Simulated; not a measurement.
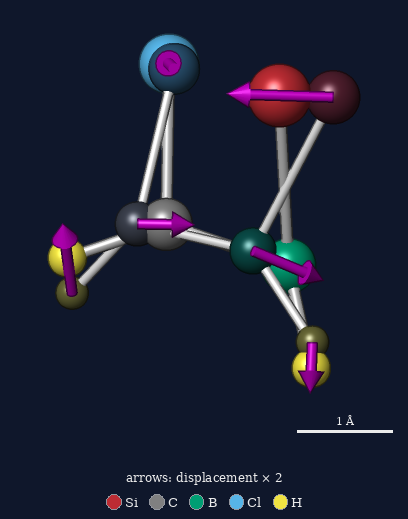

A relaxation of CH2BClSi. The starting structure is drawn faded, the final one solid; purple arrows show the displacements, 2 times their true length. The two geometries are superimposed by the best rigid fit.

The picture is a ball-and-stick view, seen at a tilt.

It is one of the separated reactants of a reaction.

Method: RKS PBE-D4/def2-SVP.

Input file:
```yaml
crystal:
  periodic: [false, false, false]
  atoms:
    - {symbol: Si, position_ang: [0.227070, -1.956831, -0.090704]}
    - {symbol: C, position_ang: [-0.240214, 0.752648, -0.414179]}
    - {symbol: B, position_ang: [0.510900, -0.160966, 0.449308]}
    - {symbol: Cl, position_ang: [-1.422233, -0.386383, -1.022927]}
    - {symbol: H, position_ang: [-0.261636, 1.832450, -0.346306]}
    - {symbol: H, position_ang: [1.186113, -0.080917, 1.424798]}
basis:
  gaussian: {orbitals: def2-SVP}
hamiltonian: {xc: pbe, dispersion: d4}
relax: {f_tol: 0.03, max_steps: 250}
```

Launched with:
```bash
dft run in.yaml --threads 2 --pin off --events-out ev --progress --plain --max-ram 4352MiB
```

> What happened in the run?

The largest move after the best rigid fit is that of Si1, 0.57 Å. Largest moves by element: Si 0.57 Å, H 0.51 Å, B 0.44 Å, C 0.31 Å, Cl 0.28 Å. Among the contacts that change: Si1–C2 2.768 → 2.243 Å, B3–Cl4 2.440 → 2.818 Å, C2–Cl4 1.751 → 1.865 Å, Si1–B3 1.897 → 1.952 Å. Among the angles between lasting bonds that change: Si1–B3–C2 110.2° → 80.5°, Cl4–C2–H5 131.1° → 105.9°, Si1–B3–H6 112.5° → 131.6°. Over 9 geometry steps the energy falls by 1.548 eV. The largest force component goes from 2.7 to 0.02 eV/Å.

The run behind this (6 atoms in its input) took 11 s on 2 threads of Arm Neoverse V2. The host was shared with other jobs. The program was a development build.
